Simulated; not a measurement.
# 6-layer 1T-CaBr2 (AA) in a perpendicular field, part 3 of 3

Wanted: the out-of-plane response of the 6-layer 1T-CaBr2 (AA). A positive field points along +c.

Plane-wave DFT, PBE-D3(BJ), built-in PAW.

So far. Step 5 (Single point, field -0.1 V/Å): The dipole is -0.213 e·Å, and the gap 3.780 eV. Step 6 (Atoms held, field 0.2 V/Å): The dipole is 0.427 e·Å, and the gap 2.818 eV.

## (7) Single point, field 0.3 V/Å

File input.yaml:

```yaml
crystal:
  lattice:
    - [4.2137582626, 0.0, 0.0]
    - [-2.1068791313, 3.6492217009, 0.0]
    - [0.0, 0.0, 52.3887804338]
  atoms:
    - { symbol: Br, position: [0.6666666667, 0.3333333333, 0.1717925083] }
    - { symbol: Ca, position: [0.0, 0.0, 0.2019239249] }
    - { symbol: Br, position: [0.3333333333, 0.6666666667, 0.2319129618] }
    - { symbol: Br, position: [0.6666666667, 0.3333333333, 0.2912871835] }
    - { symbol: Ca, position: [0.0, 0.0, 0.3212357686] }
    - { symbol: Br, position: [0.3333333333, 0.6666666667, 0.3511863478] }
    - { symbol: Br, position: [0.6666666667, 0.3333333333, 0.4104703789] }
    - { symbol: Ca, position: [0.0, 0.0, 0.4404228673] }
    - { symbol: Br, position: [0.3333333333, 0.6666666667, 0.4703740661] }
    - { symbol: Br, position: [0.6666666667, 0.3333333333, 0.5296259339] }
    - { symbol: Ca, position: [0.0, 0.0, 0.5595771327] }
    - { symbol: Br, position: [0.3333333333, 0.6666666667, 0.5895296211] }
    - { symbol: Br, position: [0.6666666667, 0.3333333333, 0.6488136522] }
    - { symbol: Ca, position: [0.0, 0.0, 0.6787642314] }
    - { symbol: Br, position: [0.3333333333, 0.6666666667, 0.7087128165] }
    - { symbol: Br, position: [0.6666666667, 0.3333333333, 0.7680870382] }
    - { symbol: Ca, position: [0.0, 0.0, 0.7980760751] }
    - { symbol: Br, position: [0.3333333333, 0.6666666667, 0.8282074917] }
kpoints:
  mp_grid: { grid: [12, 12, 1] }
  band_path:
    path: [[0, 0, 0], [0.5, 0, 0], [0.33333333, 0.33333333, 0], [0, 0, 0]]
    npoints: 16
hamiltonian:
  xc: pbe
  dispersion: d3bj
scf:
  occupations: { method: fermi_dirac, width: 0.02585 }
  convergence: { dr2_threshold: 1.0e-10 }
efield:
  axis: 3
  dipole_correction: true
  ramp_position: 0.97
  ramp_width: 0.06
  amplitude: 0.3
output:
  write_potential: true
  write_density: true
  volumetric_format: npy
```

On the command line:

```bash
dft run input.yaml --threads 4 --pin off --max-ram 16384MiB --backend cpu --events-out ev --progress --plain --runs-dir out
```

Numbers of over 12 decimals in the logs are rounded to 6 here.

Output:

```text
[...]
Crystal: 18 atoms, lattice volume = 805.579 Å³
Basis set: ecut = 420 eV, 15613 PW (Γ)
Bands: 90, of which v1, the nominal top of the filled ones, is band 72 counted from 1 (71 counted from 0)
Symmetry: 6 space group operations
k-points: 19 of 144 (time reversal used)
[...]
k-point 0: bands = [... 68 lower, 0.2205, 0.8149, 0.8634, 0.8634, 3.0417, 3.4772, 3.4772, 3.7145, ... 14 higher]
  k-point 1: bands = [... 68 lower, 0.2418, 0.7071, 0.8270, 0.8610, 3.2118, 3.4289, 3.5522, 3.7706, ... 14 higher]
  k-point 2: bands = [... 68 lower, 0.2179, 0.4442, 0.7307, 0.8646, 3.1870, 3.7227, 3.7536, 3.8077, ... 14 higher]
  k-point 18: bands = [... 68 lower, -0.1452, 0.0943, 0.2682, 0.4153, 3.7678, 3.9271, 3.9324, 4.3819, ... 14 higher]
[key lines of the parts left out:]
SCF converged after 11 iterations
Free energy (F): -44340.604970 eV
Fermi energy:    1.795496 eV
Dipole field:    D = 0.143836 V/Å  (p = 0.640346 e·Å, saw-weighted, corrected)
```

Wall time 2.7 min (4 threads of Arm Neoverse V1, shared host); peak memory 2.9 GiB; 11 min of CPU time.

The dipole is 0.640 e·Å, and the gap 1.809 eV.

## (8) Response, atoms held

This step: plane-wave DFT, PBE-D3(BJ), built-in PAW; response to a field along the normal, atoms held.

The dipoles give the slope, and the difference of two potentials shows where the field is screened.

Numbers from this step:

| Item | Value |
| --- | --- |
| equivalent conductor thickness p/(ε₀AE) | 25.11 Å |
| distance between the outer atoms | 34.39 Å |

Table of dipole of the cell by applied field:

```csv
applied field (V/Å),dipole of the cell (e·Å)
-0.100,-0.213
0.000,0
0.100,0.213
0.200,0.427
0.300,0.640
```

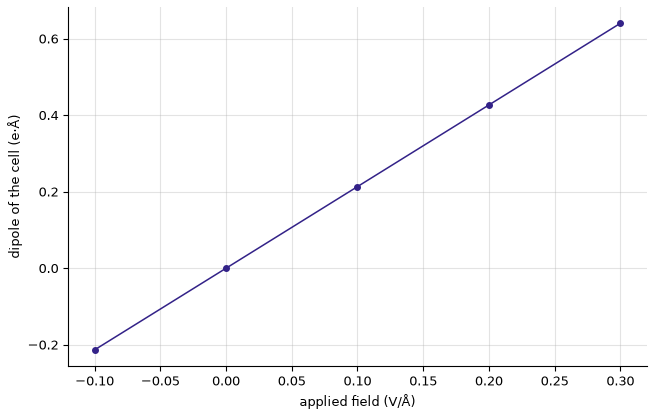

Dipole of the cell against applied field.

The local field over applied field oscillates, so the rows of the table below give means over windows of 6.26 Å about each position, cut where the curve ends. Its maxima inside the range that stand out by 2 % of the span (Å: value): 13.7: 0.454, 19.9: 0.453, 26.2: 0.452, 32.5: 0.453, 38.6: 0.453. Its minima: 10.5: 0.246, 16.9: 0.247, 23.0: 0.247, 29.3: 0.247, 35.5: 0.247, 41.9: 0.246.

Local field over the applied field, running mean. From the potentials at -0.1 and 0.1 V/Å; running mean over 2.8 Å. Local field over applied field against z; means over each step:

```csv
z (Å),local field over applied field
7.20,0.688
13.46,0.333
19.72,0.333
25.98,0.332
32.24,0.333
38.50,0.333
44.76,0.618
```

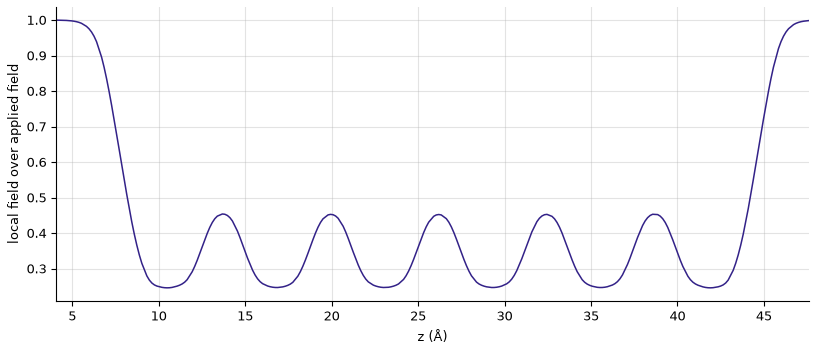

Local field over applied field, plotted against z.

The induced electron density oscillates, so the rows of the table below give means over windows of 3.2 Å about each position, cut where the curve ends. Its maxima inside the range that stand out by 2 % of the span (Å: e/Å³ per V/Å): 8.0: 0.00340, 11.2: 0.00132, 14.6: 0.00272, 17.5: 0.00131, 20.7: 0.00289, 23.7: 0.00131, 26.9: 0.00288, 29.8: 0.00119, 33.2: 0.00288, 36.2: 0.00131, 39.4: 0.00287, 42.5: 0.00139. Its minima: 9.9: -0.00139, 13.0: -0.00287, 16.3: -0.00121, 19.2: -0.00288, 22.4: -0.00131, 25.5: -0.00288, 28.7: -0.00131, 31.9: -0.00273, 34.9: -0.00131, 38.0: -0.00290, 41.2: -0.00132, 44.4: -0.00340.

Electrons, planar mean, per unit field. Table of induced electron density by z; means over each step:

```csv
z (Å),induced electron density (e/Å³ per V/Å)
5.67,2.1e-4
8.87,9.3e-4
12.07,-5.8e-4
15.27,5.9e-4
18.47,-5.7e-4
21.67,5.9e-4
24.87,-5.1e-4
28.07,5.5e-4
31.27,-4.7e-4
34.47,5.2e-4
37.67,-4.0e-4
40.87,4.6e-4
44.07,-0.00123
47.27,-1.1e-4
```

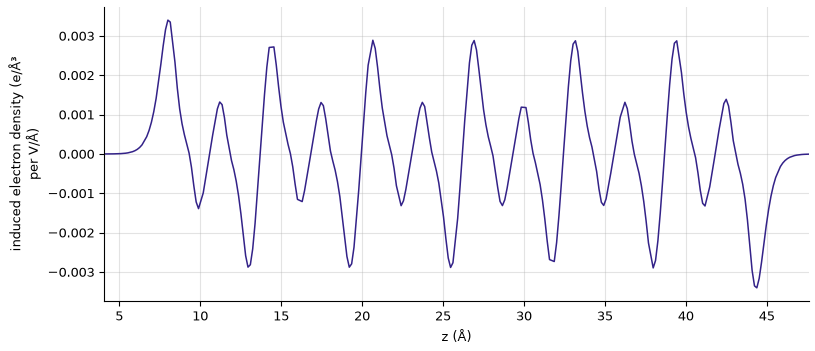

Induced electron density, plotted against z.

The smaller of the gaps on the path and on the k-mesh, counted as 0 under 0.03 eV; in a wide-gap layer a fall can come from a state in the tilted vacuum. Gap against applied field:

```csv
applied field (V/Å),gap (eV)
-0.100,3.78
0.000,4.47
0.100,3.78
0.200,2.82
0.300,1.81
```

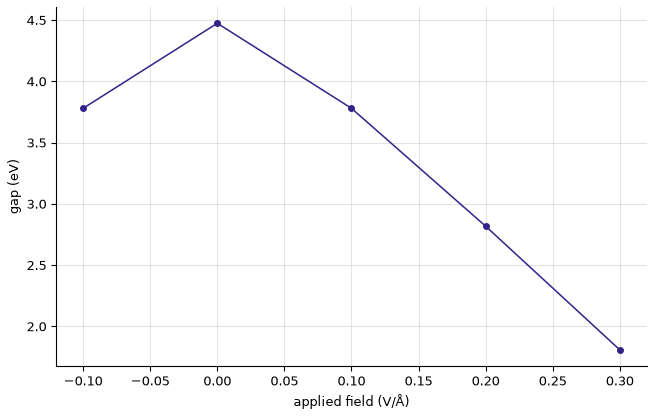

Gap against applied field.

By hand: between -0.1 and 0.1 V/Å the dipole changes by 0.4268 e·Å, a slope of 2.134 e·Å²/V. A perfect conductor of thickness t has p = ε₀AEt, so t = 180.95 × 2.134 / 15.377 = 25.11 Å (e/ε₀ = 180.95 V·Å, A in Å²).

The induced dipole is that of a conductor 25.11 Å thick.

## (9) Results

```json
{"gap without field": "4.47 eV", "ionisation energy, upper face": "7.23 eV", "electron affinity, upper face": "2.76 eV", "equivalent conductor thickness, atoms held": "25.1 Å"}
```

In words: The induced dipole equals that of a perfect conductor 25.11 Å thick, while the outer atoms lie 34.39 Å apart; an out-of-plane ε follows only once a thickness t is chosen, by 1 − 1/ε = 25.11 Å / t. The gap goes from 4.47 eV to 1.81 eV at 0.3 V/Å. In a field the lowest empty level of a wide-gap layer can be a state in the vacuum, whose place depends on the cell. With the field reversed the gap is 3.78 eV at -0.1 V/Å. Semilocal functionals give gaps that are too small, and excitons are not included. Spin-orbit coupling is left out.

[Logs are printed without paths, hosts, clocks, repeated set-up lines and the standing remarks that a program may print on its own settings, such as how far it seeks lower states.]

[Hosts, paths, dates, database ids (printed as entryN), source tags and the programs' standing remarks are cut or masked in the printed files.]

[Maps of the electrostatic potential energy from the program leave out the sawtooth potential of an applied field or a dipole correction, so their vacuum need not be flat; planar profiles and work functions include it.]
